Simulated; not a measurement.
## Electronic structure of AsGaH6O in real space

The calculation's input:

```
crystal:
  periodic: [false, false, false]
  atoms:
    - {symbol: Ga, position_ang: [-0.314569, 1.076586, -0.733614]}
    - {symbol: O, position_ang: [1.368758, 0.140947, -0.732272]}
    - {symbol: H, position_ang: [-1.244633, 0.611031, -1.896230]}
    - {symbol: H, position_ang: [-0.189809, 2.438498, 0.003638]}
    - {symbol: H, position_ang: [0.576910, -0.454504, 0.227385]}
    - {symbol: As, position_ang: [-0.883466, -0.615545, 1.242056]}
    - {symbol: H, position_ang: [1.487072, -0.463394, -1.471861]}
    - {symbol: H, position_ang: [0.045558, -0.640277, 2.431958]}
    - {symbol: H, position_ang: [-0.845821, -2.093341, 0.929041]}
basis:
  gaussian: {orbitals: def2-TZVPP}
hamiltonian: {xc: pbe0, dispersion: d4}
output: {orbitals: {seedname: orbitals}}
```

Command:

```sh
dft run in.yaml --threads 4 --pin off --events-out ev --progress --plain --max-ram 9574MiB
```

A transition-state structure; geometry: PBE0-D4/def2-TZVP.

These are results of RKS PBE0-D4/def2-TZVPP, not measurements.

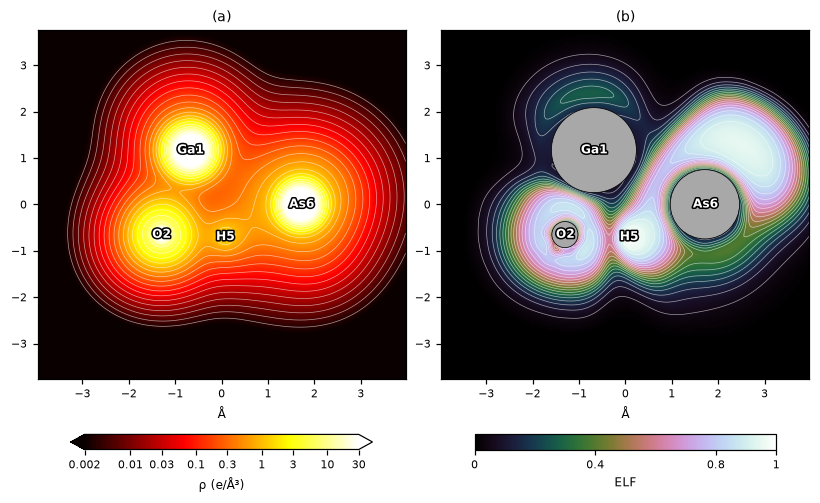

Figure 1. (a) electron density; (b) ELF on the plane of atoms Ga1, As6 and H5. Grey discs cover the atomic cores in the ELF map.

What do the fields say about this system?

- Atoms in the plane: Ga, O, H and As.
- Ga–O (1.93 Å): ρ is about 0.67 e/Å³ halfway; the ELF peaks at about 0.85 in the valence shell of O, 0.6 Å from its nucleus, and is about 0.25 at the midpoint.
- Ga–As (2.66 Å): the density is about 0.34 e/Å³ at the midpoint, with its minimum of 0.3 e/Å³ about 1.1 Å from Ga; the ELF peaks at about 0.80 in the valence shell of As, 1.1 Å from its nucleus, and is about 0.65 at the midpoint.
- The ELF also peaks beside O2, away from the bonds: lone-pair regions.

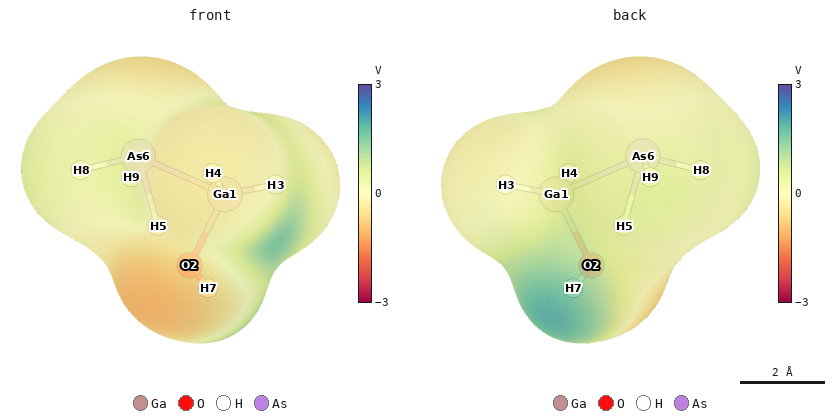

Figure 2. The molecular electrostatic potential painted on the density surface at 0.001 e/bohr³, seen from the front and from behind; red is negative and blue positive.

Describe the electrostatic potential map.

The most negative region (about −1.1 V) lies over O2, the most positive (about +2.0 V) over H7. O2 is a likely acceptor of a hydrogen bond.

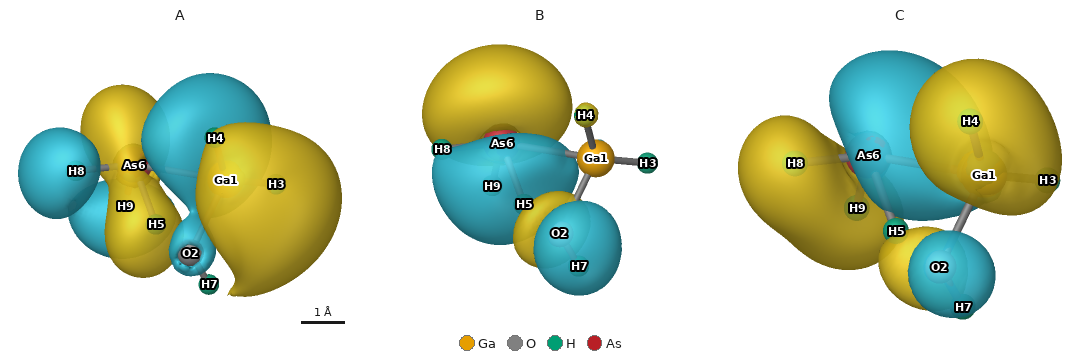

Figure 3. Three frontier orbitals at ±0.06 Å⁻³ᐟ² (yellow and cyan are the two phases), in no order.

Order the three orbitals by energy and name them.

C is the HOMO−1 (−8.53 eV). Its weight (Hirshfeld) is mainly on As6 (about 45 %), Ga1 (about 15 %), H4 (about 10 %), H9 (about 10 %), O2 (about 10 %) and H8 (about 5 %). B is the HOMO (−6.83 eV). By Hirshfeld shares it lies mainly on As6 (about 55 %), O2 (about 25 %) and H5 (about 10 %). A is the LUMO (−0.91 eV). It lies mainly on Ga1 (about 45 %), As6 (about 20 %) and H8 (about 5 %).

What is the HOMO–LUMO gap?

5.92 eV between the orbital energies.

The PBE0-D4/def2-TZVPP run behind this (9 atoms in its input) needed 3.2 s of wall time on 4 threads of Arm Neoverse V1. The host was shared, and the program was a development build.
